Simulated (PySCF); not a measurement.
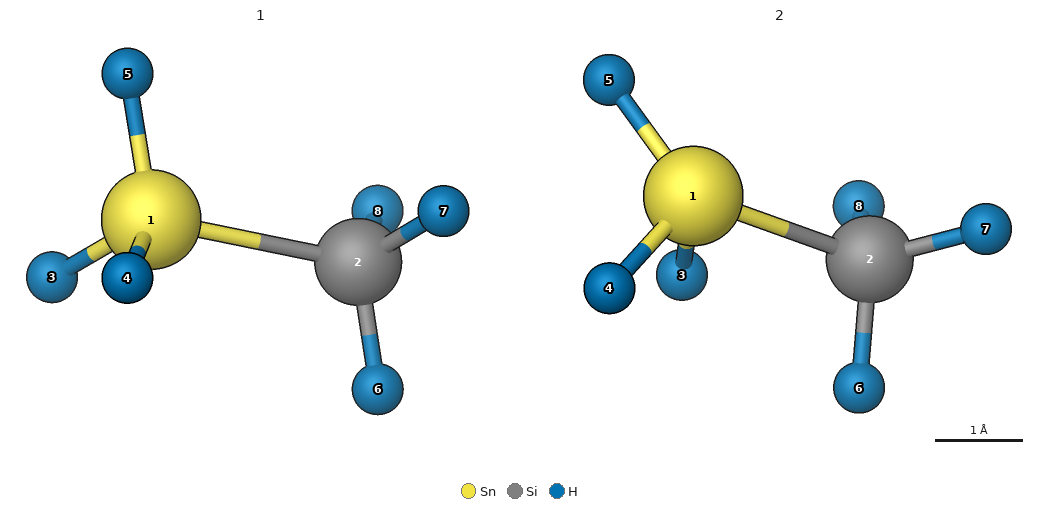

Two geometries of SnSiH6 (started from a transition state, displaced along its imaginary mode), drawn at one scale. One is the start of a relaxation, the other its converged end. The picture is a ball-and-stick view, seen at a tilt.

Method: RKS PBE0-D4/def2-TZVP, density fitting (PySCF). 

### Which one is relaxed?

Structure 1 is the relaxed one. The largest move after the best rigid fit is that of H3, 1.28 Å. By element the largest moves are H 1.28 Å, Sn 0.58 Å, Si 0.10 Å. Among the contacts that change: Sn1–Si2 2.463 → 2.560 Å, Sn1–H3 1.746 → 1.708 Å, Sn1–H4 1.729 → 1.708 Å. Among the angles between lasting bonds that change: Si2–Sn1–H3 60.0° → 110.8°, Si2–Sn1–H4 123.1° → 110.8°, H3–Sn1–H4 96.4° → 108.2°. The energy falls by 1.117 eV in 18 geometry steps.

Run time: the PBE0-D4/def2-TZVP run behind this (8 atoms in its input) took 81 s of wall time on 4 threads of AMD EPYC 9B45. The host was shared, so the time is rough.
